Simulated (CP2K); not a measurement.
# CH5ClNOSi (SMILES CO[Si](N)Cl), step by step

Aim: a geometry optimisation (doublet CH5ClNOSi, AM1), then energy and gradient (quartet CH5ClNOSi, AM1), then a geometry optimisation (quartet CH5ClNOSi, AM1), then energy and forces (doublet CH5ClNOSi, AM1) of CH5ClNOSi. 

The calculation is run with CP2K 2026.2.

4 further runs of the same task are left out: 4 set aside as unsound or not needed.

**1. The system as given**

The species is CH5ClNOSi (10 atoms), meant as a doublet with charge 0. As SMILES, `CO[Si](N)Cl`. Geometry: relaxed at GFN2-xTB. This is one conformer, not always the lowest. The run starts from this shape.

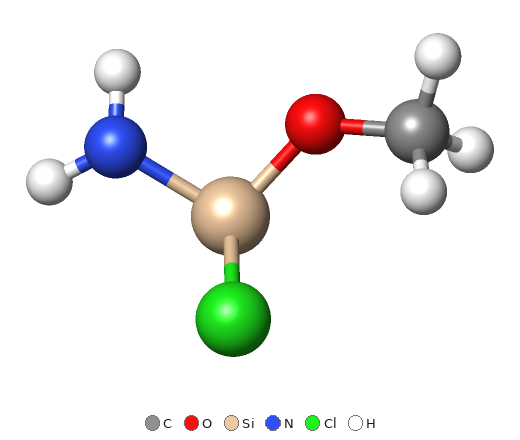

Viewed from a chosen angle; carbon grey, oxygen red, silicon light orange, nitrogen blue, chlorine green, hydrogen white.

**2. A geometry optimisation at AM1 (run 1)**

The input, qs.inp:

```
&GLOBAL
    PROJECT_NAME qs
    RUN_TYPE GEO_OPT
    PRINT_LEVEL LOW
&END
&FORCE_EVAL
    METHOD QUICKSTEP
    &DFT
        MULTIPLICITY 2
        SPIN_POLARIZED T
        ! Quickstep
        &QS
            METHOD AM1
            EPS_DEFAULT 1.0E-10
            &SE
                &COULOMB
                    CUTOFF [angstrom] 50
                    RC_RANGE [angstrom] 0
                &END
                &EXCHANGE
                    CUTOFF [angstrom] 50
                    RC_RANGE [angstrom] 0
                &END
            &END
        &END
        &POISSON
            PERIODIC NONE
            POISSON_SOLVER ANALYTIC
        &END
        &SCF
            SCF_GUESS ATOMIC
            EPS_SCF 1.0E-07
            MAX_SCF 100
            ADDED_MOS 2
            &DIAGONALIZATION
                ALGORITHM STANDARD
            &END
            &MIXING
                METHOD DIRECT_P_MIXING
                ALPHA 0.4
            &END
        &END
        ! extra output
        &PRINT
            &MOMENTS
                PERIODIC F
                REFERENCE COM
                MAX_MOMENT 1
            &END
            &MULLIKEN OFF
            &END
            &HIRSHFELD OFF
            &END
        &END
    &END
    &SUBSYS
        ! box in angstrom
        &CELL
            ABC 20.3 19.9 20.4
            PERIODIC NONE
        &END
        &COORD
            C     -1.272320     0.159970     1.265750
            O     -0.472010    -0.386500     0.265180
            Si     0.244550     0.351100    -0.999720
            N      1.512480    -0.758430    -1.365280
            Cl     1.061950     2.126790    -0.392380
            H     -2.310610     0.223840     0.928720
            H     -1.218480    -0.499420     2.133410
            H     -0.930560     1.158280     1.549850
            H      1.352830    -1.733460    -1.166630
            H      2.032170    -0.642170    -2.218890
        &END
        &TOPOLOGY
            &CENTER_COORDINATES
            &END
        &END
    &END
&END
&MOTION
    &GEO_OPT
        OPTIMIZER LBFGS
        MAX_ITER 100
        MAX_FORCE 4.5E-04
        RMS_FORCE 3.0E-04
    &END
    ! extra output
    &PRINT
        &TRAJECTORY
            &EACH
                GEO_OPT 1
            &END
        &END
        &FORCES ON
            &EACH
                GEO_OPT 1
            &END
        &END
        &RESTART OFF
        &END
        &RESTART_HISTORY OFF
        &END
    &END
&END
```

Command:

```console
$ OMP_NUM_THREADS=1 cp2k.psmp -i qs.inp > qs.out 2>&1
```

What it wrote:

```text
CP2K| version string:                                       CP2K version 2026.2
[...]
 GLOBAL| Method name                                                        CP2K
[...]
 GLOBAL| Run type                                                        GEO_OPT
[...]
                             - Atoms:                                         10
[...]
                             - Spherical basis functions:                     25
[...]
 Number of electrons:                                                         16
[...]
     1 P_Mix/Diag. 0.40E+00    0.0     0.41089450       -36.9131277064 -3.69E+01
[...]
  *** SCF run converged in    26 steps ***
[...]
 ENERGY| Total FORCE_EVAL ( QS ) energy [hartree]            -43.534665829544224
[...]
 OPT| Step number                                                              1
[...]
 OPT| Total energy [hartree]                                      -43.5468680522
[...]
 OPT| Step number                                                             50
[...]
 OPT| Total energy [hartree]                                      -43.5591586531
[...]
 OPT| Step number                                                             51
[...]
 OPT| Total energy [hartree]                                      -43.5591595262
[...]
 ***                    GEOMETRY OPTIMIZATION COMPLETED                      ***
[...]
    16 DIIS/Diag.  0.90E-07    0.0     0.00000006       -43.5591595262 -2.91E-13
  *** SCF run converged in    16 steps ***
  Core-core repulsion energy [eV]:                           2153.18905445838936
  Core Hamiltonian energy [eV]:                             -1951.01310019031916
  Two-electron integral energy [eV]:                        -2774.96192920712065
  Electronic energy [eV]:                                   -3338.49406479387926
  Total energy [eV]:                                        -1185.30501033549012
  Atomic reference energy [eV]:                              1179.65286412568776
  Heat of formation [kcal/mol]:                              -130.34159835097273
[...]
 SE_DIPOLE| Moment [Debye]          0.81234340       1.71832940       1.40755104
 SE_DIPOLE| Derivative [a.u.]       0.00000000       0.00000000       0.00000000
 ENERGY| Total FORCE_EVAL ( QS ) energy [hartree]            -43.559159526166596
[...]
```

It took 3.6 s on 1 thread of Arm Neoverse V1, shared host.

Steps, from the record of the run:

```
step  energy from the first frame kept (eV)  largest force (eV/Å)
   1                                 0.0000                2.7900
   4                                -0.2310                1.0135
   7                                -0.2831                0.1535
  10                                -0.2927                0.2876
  13                                -0.3053                0.1285
  16                                -0.3122                0.1054
  19                                -0.3154                0.3103
  22                                -0.3186                0.0696
  25                                -0.3199                0.0453
  28                                -0.3214                0.2091
  31                                -0.3241                0.0796
  34                                -0.3269                0.0624
  37                                -0.3293                0.1051
  40                                -0.3314                0.0448
  43                                -0.3329                0.0989
  46                                -0.3338                0.0469
  49                                -0.3344                0.0358
  52                                -0.3345                0.0174
```

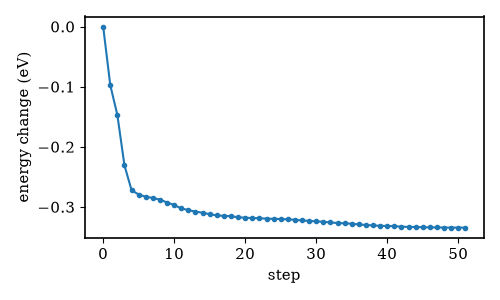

Energy along the run.

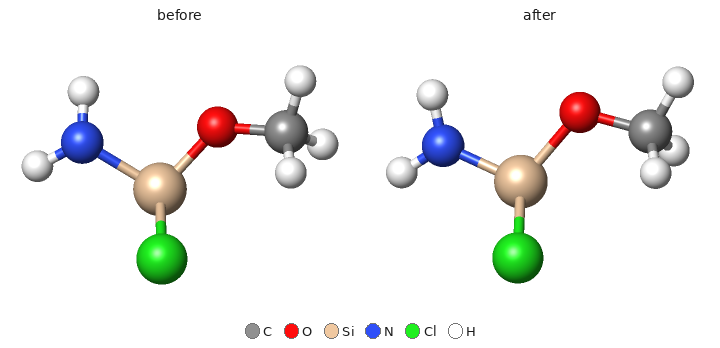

Before and after, at one scale.

After the run. Bond lengths: C1–O2 1.395 Å, O2–Si3 1.769 Å, Si3–N4 1.667 Å, Si3–Cl5 2.046 Å, C1–H6 1.121 Å, C1–H7 1.122 Å, C1–H8 1.121 Å, N4–H9 0.988 Å, N4–H10 0.987 Å. Some angles: C1–O2–Si3 116.2°, O2–Si3–N4 107.7°, O2–Si3–Cl5 113.1°, N4–Si3–Cl5 114.8°, O2–C1–H6 110.8°, O2–C1–H7 105.9°, O2–C1–H8 111.2°, Si3–N4–H9 124.1°, Si3–N4–H10 124.3°, H6–C1–H7 109.5°.

**3. The quartet: energy and gradient at AM1 (run 2)**

The input, qs.inp:

```
&GLOBAL
   PROJECT qs
   RUN_TYPE ENERGY_FORCE
   PRINT_LEVEL MEDIUM
&END GLOBAL

&FORCE_EVAL
   METHOD Quickstep
   &DFT
      MULTIPLICITY 4
      UKS T
      &QS
         METHOD AM1
         EPS_DEFAULT 1.0E-10
         &SE
            &COULOMB
               CUTOFF [angstrom] 50
               RC_RANGE [angstrom] 0
            &END COULOMB
            &EXCHANGE
               CUTOFF [angstrom] 50
               RC_RANGE [angstrom] 0
            &END EXCHANGE
         &END SE
      &END QS
      &POISSON
         PERIODIC NONE
         POISSON_SOLVER ANALYTIC
      &END POISSON
      &SCF
         SCF_GUESS ATOMIC
         EPS_SCF 1.0E-07
         MAX_SCF 150
         ADDED_MOS 2
         &DIAGONALIZATION
            ALGORITHM STANDARD
         &END DIAGONALIZATION
         &MIXING
            METHOD DIRECT_P_MIXING
            ALPHA 0.4
         &END MIXING
      &END SCF
      &PRINT
         &MOMENTS
            PERIODIC F
            REFERENCE COM
            MAX_MOMENT 1
         &END MOMENTS
         &MO ON
            ENERGIES T
            OCCUPATION_NUMBERS T
            NDIGITS 6
            &EACH
               QS_SCF 0
            &END EACH
            ADD_LAST NUMERIC
         &END MO
         &HIRSHFELD OFF
         &END HIRSHFELD
      &END PRINT
   &END DFT
   &SUBSYS
      &CELL
         ABC 20.1 19.8 20.6
         PERIODIC NONE
      &END CELL
      &COORD
         C      8.974465     9.921970    11.542403
         O      9.980033     9.236922    10.859501
         Si    10.642968    10.043404     9.431236
         N     11.669957     8.970813     8.673638
         Cl    11.467007    11.868223     9.849735
         H      8.048590     9.997386    10.915258
         H      8.756956     9.314077    12.460372
         H      9.314555    10.947184    11.841686
         H     11.917999     8.087835     9.040525
         H     12.119670     9.145538     7.813056
      &END COORD
      &TOPOLOGY
         &CENTER_COORDINATES
         &END CENTER_COORDINATES
      &END TOPOLOGY
   &END SUBSYS
   &PRINT
      &FORCES ON
      &END FORCES
   &END PRINT
&END FORCE_EVAL
```

Command:

```console
$ OMP_NUM_THREADS=1 cp2k.psmp -i qs.inp > qs.out 2>&1
```

What it wrote:

```text
CP2K| version string:                                       CP2K version 2026.2
[...]
 GLOBAL| Method name                                                        CP2K
[...]
 GLOBAL| Run type                                                   ENERGY_FORCE
[...]
                             - Atoms:                                         10
[...]
                             - Spherical basis functions:                     25
[...]
 Number of electrons:                                                         17
[...]
     1 P_Mix/Diag. 0.40E+00    0.0     0.37712730       -36.9756168132 -3.70E+01
[...]
    74 DIIS/Diag.  0.10E-06    0.0     0.00000010       -43.4311356878 -5.68E-14
  *** SCF run converged in    74 steps ***
  Core-core repulsion energy [eV]:                           2153.18905844626943
  Core Hamiltonian energy [eV]:                             -1924.85705738088177
  Two-electron integral energy [eV]:                        -2820.30661118645457
  Electronic energy [eV]:                                   -3335.01036297410928
  Total energy [eV]:                                        -1181.82130452783940
  Atomic reference energy [eV]:                              1179.65286412568776
  Heat of formation [kcal/mol]:                               -50.00542757636180
[...]
 SE_DIPOLE| Moment [Debye]          2.26927161       2.38909566      -0.96480475
 SE_DIPOLE| Derivative [a.u.]       0.00000000       0.00000000       0.00000000
 ENERGY| Total FORCE_EVAL ( QS ) energy [hartree]            -43.431135687834335
 FORCES| Atomic forces [hartree/bohr]
 FORCES|   Atom     x               y               z               |f|
 FORCES|      1  1.23235147E-02 -2.69536765E-02  8.61737396E-03   3.08646857E-02
 FORCES|      2 -4.25874056E-02 -1.58007700E-03  5.37162617E-02   6.85683639E-02
 FORCES|      3  2.83036206E-02  2.12081523E-02 -5.10310711E-02   6.20890560E-02
 FORCES|      4  4.09262532E-03 -2.17540658E-03 -6.62548270E-03   8.08572797E-03
 FORCES|      5  1.87090831E-04  2.71593321E-03  2.88688536E-04   2.73763352E-03
 FORCES|      6  1.78663181E-03  1.24019117E-03 -4.32606248E-03   4.84199793E-03
 FORCES|      7 -5.08364192E-03  2.72127848E-03  3.34878700E-03   6.66806915E-03
 FORCES|      8  2.13125889E-03  1.70454915E-03 -4.33832218E-03   5.12530893E-03
 FORCES|      9 -1.43419003E-03  7.75013271E-04 -1.60322955E-04   1.63806290E-03
 FORCES|     10  2.80495348E-04  3.44042428E-04  5.10150223E-04   6.76236706E-04
 FORCES| Sum     2.91433544E-16  4.71844785E-16 -2.91433544E-16
 FORCES| Total atomic force                                       6.26501814E-16
[...]
```

Run time: 0.47 s. Hardware: 1 thread of Arm Neoverse V1, shared host.

[end of part 1 of 2]
